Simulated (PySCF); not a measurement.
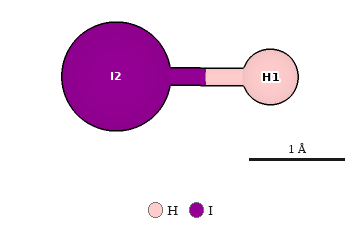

Figure 1. The structure as given in the input (ball-and-stick view, seen on its broad side; atoms are numbered from 1 in the order of the input). Bond lengths as drawn: H–I 1.63 Å.

## Single-point calculation, with input and output: HI

The run: single-point calculation of HI, multiplicity 57. Method and program: UHF/def2-svp, mp2 (PySCF 2.14.0).

The input
```python
from pyscf import gto, scf, mp

mol = gto.M(
    atom='H 0 0 0; I 0 0 1.63',
    basis='def2-svp',
    ecp={'I': 'def2-svp'},
    charge=0,
    spin=56,
    symmetry=True,
    verbose=4,
)
mf = scf.UHF(mol)
mf.kernel()
mp.MP2(mf, frozen=4).kernel()
mf.dip_moment()
print('orbital energies (hartree):', [e[max(0, n-3):n+3].round(4) for e, n in zip(mf.mo_energy, mol.nelec)])
```

Command:
```bash
OMP_NUM_THREADS=1 python input.py
```

Output
```
AssertionError
```

Outcome

```tsv
quantity	value
outcome	refused by the program
hardware	1 CPU thread, shared host
```

Some settings of this run were drawn to be unusual or wrong. The program refused the input.

The PySCF run behind this (2 atoms in its input) lasted 0.46 s of wall time on one thread of Arm Neoverse V2. The machine was shared with other jobs, which can slow a run.
